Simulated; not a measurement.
Molecular dynamics, with input and output: CH5FMgO (part 1 of 3)

System: CH5FMgO.
Method: UKS B3LYP-D4/cc-pVDZ.

It belongs to a series of runs on one base structure; here: dynamics from the highest image of the converged band. Figures and captions count atoms from 1; the log counts them from 0 in places.

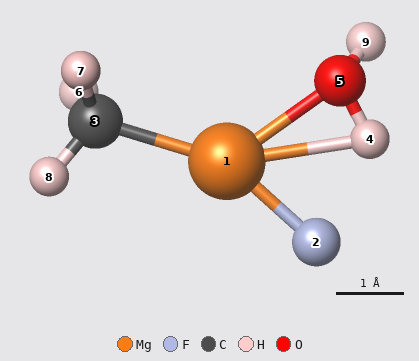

The input geometry (ball-and-stick view, seen on its broad side; atoms are numbered from 1 in the order of the input). Sticks mark near contacts.

**Input**
```yaml
crystal:
  periodic: [false, false, false]
  atoms:
    - { symbol: Mg, position_ang: [0.220368, -0.481089, -0.263374] }
    - { symbol: F, position_ang: [0.494413, -1.489397, -1.761342] }
    - { symbol: C, position_ang: [-0.011441, -0.173253, 1.783434] }
    - { symbol: H, position_ang: [0.170571, 0.12732, -2.36795] }
    - { symbol: O, position_ang: [0.038189, 0.940352, -1.807907] }
    - { symbol: H, position_ang: [-1.069243, -0.012195, 2.059488] }
    - { symbol: H, position_ang: [0.548782, 0.717077, 2.122894] }
    - { symbol: H, position_ang: [0.35163, -1.031144, 2.378215] }
    - { symbol: H, position_ang: [-0.743268, 1.40213, -2.143357] }
magnetization:
  spin_polarized: true
basis:
  gaussian: { orbitals: cc-pVDZ }
hamiltonian:
  xc: b3lyp
  dispersion: d4
md:
  timestep: 0.5
  n_steps: 200
  ensemble: nve
  temperature: 100.0
  initial_velocities: maxwell_boltzmann
  seed: 8867
```

Run as:
```bash
dft run input.yaml --threads 2 --pin off --max-ram 3072MiB --backend cpu --events-out ev --progress --plain --runs-dir out
```

**The program's output**
```
Engine: dft, x86_64-unknown-linux-gnu
Functional definition: B3LYP
  parameter a0 = 0.2
  parameter ax = 0.72
  parameter ac = 0.81
  exchange = (1 - a0 - ax)*slater_x + ax*b88_x + a0*exact_x
  correlation = (1 - ac)*vwn_rpa_c + ac*lyp_c
902 factors; integrals over basis functions are off by at most 4.3e-4 eV
mean field evaluation 1: about -11318.6543 eV, gradient 5.3e1 eV
mean field evaluation 2: about -11302.9999 eV, gradient 7.8e1 eV
mean field evaluation 4: about -11330.0637 eV, gradient 5.1e0 eV
mean field evaluation 8: about -11330.1806 eV, gradient 1.1e-1 eV
mean field -11330.18069129 eV, -416.3764605327 hartree, gradient 2.0e-5 eV, S^2 0.000000; 0 other end points of the search recorded, 0 dependent functions left out
the calculation of the forces begins
reference -11330.18097382 eV, -416.3764709154 hartree; 20, 20 occupied and 65, 65 virtual orbitals, 902 factors
md step     0: t =     0.00 fs  T =   100.0 K  F+E_penalty+E_count = -11330.33695774 eV  E_kin = 0.090482 eV  conserved = -11330.24647574 eV  (27 SCF iters)
these checks for a lower state are left out or cut short: starts, cluster_reference, orbital_swaps, neighbouring_geometries, increment
902 factors; integrals over basis functions are off by at most 4.2e-4 eV
mean field evaluation 16: about -11330.1474 eV, gradient 4.3e-1 eV
mean field -11330.17818499 eV, -416.3763684279 hartree, gradient 9.4e-6 eV, S^2 0.000000; 0 other end points of the search recorded, 0 dependent functions left out
the calculation of the forces begins
reference -11330.17846765 eV, -416.3763788155 hartree; 20, 20 occupied and 65, 65 virtual orbitals, 902 factors
md step     1: t =     0.50 fs  T =    97.3 K  F+E_penalty+E_count = -11330.33447101 eV  E_kin = 0.088046 eV  conserved = -11330.24642467 eV  (25 SCF iters, 11 dispersion substeps)
[... from here on the SCF iterations and repeated set-up lines of each step are left out, up to the last step ...]
md step     2: t =     1.00 fs  T =    89.7 K  F+E_penalty+E_count = -11330.32747474 eV  E_kin = 0.081206 eV  conserved = -11330.24626904 eV  (25 SCF iters, 11 dispersion substeps)
md step     3: t =     1.50 fs  T =    79.9 K  F+E_penalty+E_count = -11330.31840568 eV  E_kin = 0.072333 eV  conserved = -11330.24607273 eV  (24 SCF iters, 11 dispersion substeps)
md step     4: t =     2.00 fs  T =    71.2 K  F+E_penalty+E_count = -11330.31031449 eV  E_kin = 0.064392 eV  conserved = -11330.24592258 eV  (24 SCF iters, 11 dispersion substeps)
md step     5: t =     2.50 fs  T =    65.9 K  F+E_penalty+E_count = -11330.30553252 eV  E_kin = 0.059650 eV  conserved = -11330.24588274 eV  (25 SCF iters, 11 dispersion substeps)
md step     6: t =     3.00 fs  T =    64.9 K  F+E_penalty+E_count = -11330.30469006 eV  E_kin = 0.058730 eV  conserved = -11330.24596029 eV  (24 SCF iters, 11 dispersion substeps)
md step     7: t =     3.50 fs  T =    66.9 K  F+E_penalty+E_count = -11330.30659928 eV  E_kin = 0.060493 eV  conserved = -11330.24610638 eV  (24 SCF iters, 11 dispersion substeps)
md step     8: t =     4.00 fs  T =    69.3 K  F+E_penalty+E_count = -11330.30899190 eV  E_kin = 0.062743 eV  conserved = -11330.24624887 eV  (24 SCF iters, 11 dispersion substeps)
md step     9: t =     4.50 fs  T =    70.0 K  F+E_penalty+E_count = -11330.30962688 eV  E_kin = 0.063296 eV  conserved = -11330.24633061 eV  (24 SCF iters, 11 dispersion substeps)
md step    10: t =     5.00 fs  T =    67.3 K  F+E_penalty+E_count = -11330.30718927 eV  E_kin = 0.060860 eV  conserved = -11330.24632962 eV  (24 SCF iters, 11 dispersion substeps)
md step    11: t =     5.50 fs  T =    61.2 K  F+E_penalty+E_count = -11330.30165618 eV  E_kin = 0.055399 eV  conserved = -11330.24625764 eV  (24 SCF iters, 11 dispersion substeps)
md step    12: t =     6.00 fs  T =    53.0 K  F+E_penalty+E_count = -11330.29413148 eV  E_kin = 0.047984 eV  conserved = -11330.24614716 eV  (26 SCF iters, 11 dispersion substeps)
md step    13: t =     6.50 fs  T =    44.5 K  F+E_penalty+E_count = -11330.28634083 eV  E_kin = 0.040304 eV  conserved = -11330.24603722 eV  (25 SCF iters, 11 dispersion substeps)
md step    14: t =     7.00 fs  T =    37.6 K  F+E_penalty+E_count = -11330.28001164 eV  E_kin = 0.034049 eV  conserved = -11330.24596237 eV  (25 SCF iters, 11 dispersion substeps)
md step    15: t =     7.50 fs  T =    33.6 K  F+E_penalty+E_count = -11330.27632226 eV  E_kin = 0.030378 eV  conserved = -11330.24594431 eV  (24 SCF iters, 11 dispersion substeps)
md step    16: t =     8.00 fs  T =    32.7 K  F+E_penalty+E_count = -11330.27556085 eV  E_kin = 0.029575 eV  conserved = -11330.24598558 eV  (24 SCF iters, 11 dispersion substeps)
md step    17: t =     8.50 fs  T =    34.3 K  F+E_penalty+E_count = -11330.27709178 eV  E_kin = 0.031024 eV  conserved = -11330.24606759 eV  (25 SCF iters, 11 dispersion substeps)
md step    18: t =     9.00 fs  T =    37.0 K  F+E_penalty+E_count = -11330.27965149 eV  E_kin = 0.033495 eV  conserved = -11330.24615686 eV  (24 SCF iters, 11 dispersion substeps)
md step    19: t =     9.50 fs  T =    39.4 K  F+E_penalty+E_count = -11330.28186802 eV  E_kin = 0.035648 eV  conserved = -11330.24621987 eV  (24 SCF iters, 11 dispersion substeps)
md step    20: t =    10.00 fs  T =    40.4 K  F+E_penalty+E_count = -11330.28277370 eV  E_kin = 0.036534 eV  conserved = -11330.24623944 eV  (25 SCF iters, 11 dispersion substeps)
md step    21: t =    10.50 fs  T =    39.6 K  F+E_penalty+E_count = -11330.28206654 eV  E_kin = 0.035846 eV  conserved = -11330.24622090 eV  (28 SCF iters, 11 dispersion substeps)
md step    22: t =    11.00 fs  T =    37.4 K  F+E_penalty+E_count = -11330.28003178 eV  E_kin = 0.033849 eV  conserved = -11330.24618327 eV  (24 SCF iters, 11 dispersion substeps)
md step    23: t =    11.50 fs  T =    34.4 K  F+E_penalty+E_count = -11330.27725806 eV  E_kin = 0.031115 eV  conserved = -11330.24614310 eV  (25 SCF iters, 11 dispersion substeps)
md step    24: t =    12.00 fs  T =    31.2 K  F+E_penalty+E_count = -11330.27437852 eV  E_kin = 0.028271 eV  conserved = -11330.24610763 eV  (24 SCF iters, 11 dispersion substeps)
md step    25: t =    12.50 fs  T =    28.6 K  F+E_penalty+E_count = -11330.27194883 eV  E_kin = 0.025870 eV  conserved = -11330.24607886 eV  (25 SCF iters, 11 dispersion substeps)
md step    26: t =    13.00 fs  T =    26.9 K  F+E_penalty+E_count = -11330.27040844 eV  E_kin = 0.024348 eV  conserved = -11330.24606008 eV  (25 SCF iters, 11 dispersion substeps)
md step    27: t =    13.50 fs  T =    26.5 K  F+E_penalty+E_count = -11330.27003381 eV  E_kin = 0.023978 eV  conserved = -11330.24605564 eV  (25 SCF iters, 11 dispersion substeps)
md step    28: t =    14.00 fs  T =    27.4 K  F+E_penalty+E_count = -11330.27087737 eV  E_kin = 0.024810 eV  conserved = -11330.24606700 eV  (24 SCF iters, 11 dispersion substeps)
md step    29: t =    14.50 fs  T =    29.5 K  F+E_penalty+E_count = -11330.27274520 eV  E_kin = 0.026654 eV  conserved = -11330.24609139 eV  (24 SCF iters, 11 dispersion substeps)
md step    30: t =    15.00 fs  T =    32.2 K  F+E_penalty+E_count = -11330.27523713 eV  E_kin = 0.029114 eV  conserved = -11330.24612329 eV  (25 SCF iters, 11 dispersion substeps)
md step    31: t =    15.50 fs  T =    35.0 K  F+E_penalty+E_count = -11330.27782853 eV  E_kin = 0.031672 eV  conserved = -11330.24615702 eV  (25 SCF iters, 11 dispersion substeps)
md step    32: t =    16.00 fs  T =    37.3 K  F+E_penalty+E_count = -11330.27996575 eV  E_kin = 0.033780 eV  conserved = -11330.24618589 eV  (25 SCF iters, 11 dispersion substeps)
md step    33: t =    16.50 fs  T =    38.7 K  F+E_penalty+E_count = -11330.28118234 eV  E_kin = 0.034982 eV  conserved = -11330.24620064 eV  (24 SCF iters, 11 dispersion substeps)
md step    34: t =    17.00 fs  T =    38.8 K  F+E_penalty+E_count = -11330.28125311 eV  E_kin = 0.035063 eV  conserved = -11330.24619023 eV  (24 SCF iters, 11 dispersion substeps)
md step    35: t =    17.50 fs  T =    37.8 K  F+E_penalty+E_count = -11330.28036592 eV  E_kin = 0.034218 eV  conserved = -11330.24614748 eV  (25 SCF iters, 11 dispersion substeps)
md step    36: t =    18.00 fs  T =    36.6 K  F+E_penalty+E_count = -11330.27922118 eV  E_kin = 0.033143 eV  conserved = -11330.24607805 eV  (25 SCF iters, 11 dispersion substeps)
md step    37: t =    18.50 fs  T =    36.4 K  F+E_penalty+E_count = -11330.27892437 eV  E_kin = 0.032918 eV  conserved = -11330.24600650 eV  (25 SCF iters, 11 dispersion substeps)
md step    38: t =    19.00 fs  T =    38.3 K  F+E_penalty+E_count = -11330.28059233 eV  E_kin = 0.034622 eV  conserved = -11330.24597064 eV  (24 SCF iters, 11 dispersion substeps)
md step    39: t =    19.50 fs  T =    42.8 K  F+E_penalty+E_count = -11330.28477161 eV  E_kin = 0.038770 eV  conserved = -11330.24600127 eV  (24 SCF iters, 11 dispersion substeps)
md step    40: t =    20.00 fs  T =    49.6 K  F+E_penalty+E_count = -11330.29097850 eV  E_kin = 0.044880 eV  conserved = -11330.24609830 eV  (25 SCF iters, 11 dispersion substeps)
md step    41: t =    20.50 fs  T =    56.9 K  F+E_penalty+E_count = -11330.29771544 eV  E_kin = 0.051493 eV  conserved = -11330.24622231 eV  (24 SCF iters, 11 dispersion substeps)
md step    42: t =    21.00 fs  T =    62.7 K  F+E_penalty+E_count = -11330.30307646 eV  E_kin = 0.056763 eV  conserved = -11330.24631372 eV  (24 SCF iters, 11 dispersion substeps)
md step    43: t =    21.50 fs  T =    65.6 K  F+E_penalty+E_count = -11330.30565183 eV  E_kin = 0.059324 eV  conserved = -11330.24632809 eV  (24 SCF iters, 11 dispersion substeps)
md step    44: t =    22.00 fs  T =    65.1 K  F+E_penalty+E_count = -11330.30520597 eV  E_kin = 0.058944 eV  conserved = -11330.24626182 eV  (28 SCF iters, 11 dispersion substeps)
md step    45: t =    22.50 fs  T =    62.5 K  F+E_penalty+E_count = -11330.30274025 eV  E_kin = 0.056589 eV  conserved = -11330.24615144 eV  (24 SCF iters, 11 dispersion substeps)
md step    46: t =    23.00 fs  T =    59.6 K  F+E_penalty+E_count = -11330.29994664 eV  E_kin = 0.053897 eV  conserved = -11330.24604948 eV  (25 SCF iters, 11 dispersion substeps)
md step    47: t =    23.50 fs  T =    57.9 K  F+E_penalty+E_count = -11330.29840345 eV  E_kin = 0.052407 eV  conserved = -11330.24599689 eV  (25 SCF iters, 11 dispersion substeps)
md step    48: t =    24.00 fs  T =    58.5 K  F+E_penalty+E_count = -11330.29893374 eV  E_kin = 0.052926 eV  conserved = -11330.24600783 eV  (25 SCF iters, 11 dispersion substeps)
md step    49: t =    24.50 fs  T =    61.1 K  F+E_penalty+E_count = -11330.30137018 eV  E_kin = 0.055300 eV  conserved = -11330.24607039 eV  (25 SCF iters, 11 dispersion substeps)
md step    50: t =    25.00 fs  T =    64.7 K  F+E_penalty+E_count = -11330.30472922 eV  E_kin = 0.058573 eV  conserved = -11330.24615647 eV  (25 SCF iters, 11 dispersion substeps)
md step    51: t =    25.50 fs  T =    67.9 K  F+E_penalty+E_count = -11330.30765225 eV  E_kin = 0.061420 eV  conserved = -11330.24623271 eV  (24 SCF iters, 11 dispersion substeps)
md step    52: t =    26.00 fs  T =    69.3 K  F+E_penalty+E_count = -11330.30893863 eV  E_kin = 0.062669 eV  conserved = -11330.24626991 eV  (24 SCF iters, 11 dispersion substeps)
md step    53: t =    26.50 fs  T =    68.3 K  F+E_penalty+E_count = -11330.30800853 eV  E_kin = 0.061756 eV  conserved = -11330.24625277 eV  (24 SCF iters, 11 dispersion substeps)
md step    54: t =    27.00 fs  T =    65.2 K  F+E_penalty+E_count = -11330.30513925 eV  E_kin = 0.058952 eV  conserved = -11330.24618765 eV  (23 SCF iters, 11 dispersion substeps)
md step    55: t =    27.50 fs  T =    61.1 K  F+E_penalty+E_count = -11330.30135633 eV  E_kin = 0.055253 eV  conserved = -11330.24610347 eV  (24 SCF iters, 11 dispersion substeps)
md step    56: t =    28.00 fs  T =    57.4 K  F+E_penalty+E_count = -11330.29797777 eV  E_kin = 0.051938 eV  conserved = -11330.24603999 eV  (24 SCF iters, 11 dispersion substeps)
md step    57: t =    28.50 fs  T =    55.2 K  F+E_penalty+E_count = -11330.29599890 eV  E_kin = 0.049972 eV  conserved = -11330.24602709 eV  (24 SCF iters, 11 dispersion substeps)
md step    58: t =    29.00 fs  T =    54.8 K  F+E_penalty+E_count = -11330.29563412 eV  E_kin = 0.049566 eV  conserved = -11330.24606795 eV  (24 SCF iters, 11 dispersion substeps)
md step    59: t =    29.50 fs  T =    55.4 K  F+E_penalty+E_count = -11330.29626784 eV  E_kin = 0.050129 eV  conserved = -11330.24613842 eV  (24 SCF iters, 11 dispersion substeps)
md step    60: t =    30.00 fs  T =    55.9 K  F+E_penalty+E_count = -11330.29682495 eV  E_kin = 0.050623 eV  conserved = -11330.24620202 eV  (24 SCF iters, 11 dispersion substeps)
md step    61: t =    30.50 fs  T =    55.4 K  F+E_penalty+E_count = -11330.29633487 eV  E_kin = 0.050106 eV  conserved = -11330.24622889 eV  (24 SCF iters, 11 dispersion substeps)
md step    62: t =    31.00 fs  T =    53.3 K  F+E_penalty+E_count = -11330.29439469 eV  E_kin = 0.048186 eV  conserved = -11330.24620913 eV  (24 SCF iters, 11 dispersion substeps)
md step    63: t =    31.50 fs  T =    49.9 K  F+E_penalty+E_count = -11330.29132370 eV  E_kin = 0.045168 eV  conserved = -11330.24615555 eV  (24 SCF iters, 11 dispersion substeps)
md step    64: t =    32.00 fs  T =    46.3 K  F+E_penalty+E_count = -11330.28795910 eV  E_kin = 0.041861 eV  conserved = -11330.24609799 eV  (24 SCF iters, 11 dispersion substeps)
md step    65: t =    32.50 fs  T =    43.2 K  F+E_penalty+E_count = -11330.28519251 eV  E_kin = 0.039124 eV  conserved = -11330.24606830 eV  (25 SCF iters, 11 dispersion substeps)
md step    66: t =    33.00 fs  T =    41.3 K  F+E_penalty+E_count = -11330.28347912 eV  E_kin = 0.037396 eV  conserved = -11330.24608308 eV  (24 SCF iters, 11 dispersion substeps)
md step    67: t =    33.50 fs  T =    40.3 K  F+E_penalty+E_count = -11330.28258651 eV  E_kin = 0.036453 eV  conserved = -11330.24613321 eV  (24 SCF iters, 11 dispersion substeps)
md step    68: t =    34.00 fs  T =    39.3 K  F+E_penalty+E_count = -11330.28173759 eV  E_kin = 0.035549 eV  conserved = -11330.24618835 eV  (28 SCF iters, 11 dispersion substeps)
md step    69: t =    34.50 fs  T =    37.4 K  F+E_penalty+E_count = -11330.28007743 eV  E_kin = 0.033863 eV  conserved = -11330.24621405 eV  (24 SCF iters, 11 dispersion substeps)
md step    70: t =    35.00 fs  T =    34.3 K  F+E_penalty+E_count = -11330.27720607 eV  E_kin = 0.031016 eV  conserved = -11330.24619026 eV  (24 SCF iters, 11 dispersion substeps)
md step    71: t =    35.50 fs  T =    30.2 K  F+E_penalty+E_count = -11330.27348786 eV  E_kin = 0.027365 eV  conserved = -11330.24612274 eV  (24 SCF iters, 11 dispersion substeps)
md step    72: t =    36.00 fs  T =    26.4 K  F+E_penalty+E_count = -11330.26996096 eV  E_kin = 0.023919 eV  conserved = -11330.24604179 eV  (24 SCF iters, 11 dispersion substeps)
md step    73: t =    36.50 fs  T =    24.2 K  F+E_penalty+E_count = -11330.26786780 eV  E_kin = 0.021880 eV  conserved = -11330.24598815 eV  (26 SCF iters, 11 dispersion substeps)
md step    74: t =    37.00 fs  T =    24.4 K  F+E_penalty+E_count = -11330.26802729 eV  E_kin = 0.022036 eV  conserved = -11330.24599136 eV  (25 SCF iters, 11 dispersion substeps)
md step    75: t =    37.50 fs  T =    26.9 K  F+E_penalty+E_count = -11330.27038201 eV  E_kin = 0.024330 eV  conserved = -11330.24605245 eV  (25 SCF iters, 11 dispersion substeps)
md step    76: t =    38.00 fs  T =    30.8 K  F+E_penalty+E_count = -11330.27398170 eV  E_kin = 0.027839 eV  conserved = -11330.24614304 eV  (25 SCF iters, 11 dispersion substeps)
md step    77: t =    38.50 fs  T =    34.5 K  F+E_penalty+E_count = -11330.27741861 eV  E_kin = 0.031197 eV  conserved = -11330.24622130 eV  (24 SCF iters, 11 dispersion substeps)
md step    78: t =    39.00 fs  T =    36.7 K  F+E_penalty+E_count = -11330.27947425 eV  E_kin = 0.033221 eV  conserved = -11330.24625345 eV  (24 SCF iters, 11 dispersion substeps)
md step    79: t =    39.50 fs  T =    36.9 K  F+E_penalty+E_count = -11330.27965059 eV  E_kin = 0.033423 eV  conserved = -11330.24622719 eV  (24 SCF iters, 11 dispersion substeps)
md step    80: t =    40.00 fs  T =    35.6 K  F+E_penalty+E_count = -11330.27836829 eV  E_kin = 0.032215 eV  conserved = -11330.24615374 eV  (24 SCF iters, 11 dispersion substeps)
md step    81: t =    40.50 fs  T =    34.0 K  F+E_penalty+E_count = -11330.27679271 eV  E_kin = 0.030731 eV  conserved = -11330.24606191 eV  (24 SCF iters, 11 dispersion substeps)
md step    82: t =    41.00 fs  T =    33.6 K  F+E_penalty+E_count = -11330.27637747 eV  E_kin = 0.030389 eV  conserved = -11330.24598857 eV  (25 SCF iters, 11 dispersion substeps)
md step    83: t =    41.50 fs  T =    35.7 K  F+E_penalty+E_count = -11330.27827643 eV  E_kin = 0.032309 eV  conserved = -11330.24596788 eV  (25 SCF iters, 11 dispersion substeps)
md step    84: t =    42.00 fs  T =    40.7 K  F+E_penalty+E_count = -11330.28280822 eV  E_kin = 0.036791 eV  conserved = -11330.24601746 eV  (25 SCF iters, 11 dispersion substeps)
md step    85: t =    42.50 fs  T =    47.6 K  F+E_penalty+E_count = -11330.28919270 eV  E_kin = 0.043067 eV  conserved = -11330.24612561 eV  (25 SCF iters, 11 dispersion substeps)
md step    86: t =    43.00 fs  T =    54.7 K  F+E_penalty+E_count = -11330.29574795 eV  E_kin = 0.049499 eV  conserved = -11330.24624912 eV  (24 SCF iters, 11 dispersion substeps)
md step    87: t =    43.50 fs  T =    59.9 K  F+E_penalty+E_count = -11330.30056532 eV  E_kin = 0.054235 eV  conserved = -11330.24632999 eV  (24 SCF iters, 11 dispersion substeps)
```

Timing: the B3LYP-D4/cc-pVDZ dynamics run behind this (9 atoms in its input) took 6.3 min (wall time) on 2 threads of Intel Xeon Platinum 8488C (Sapphire Rapids), with a peak memory of 0.25 GiB. The host was shared with other jobs. The program was a development build.
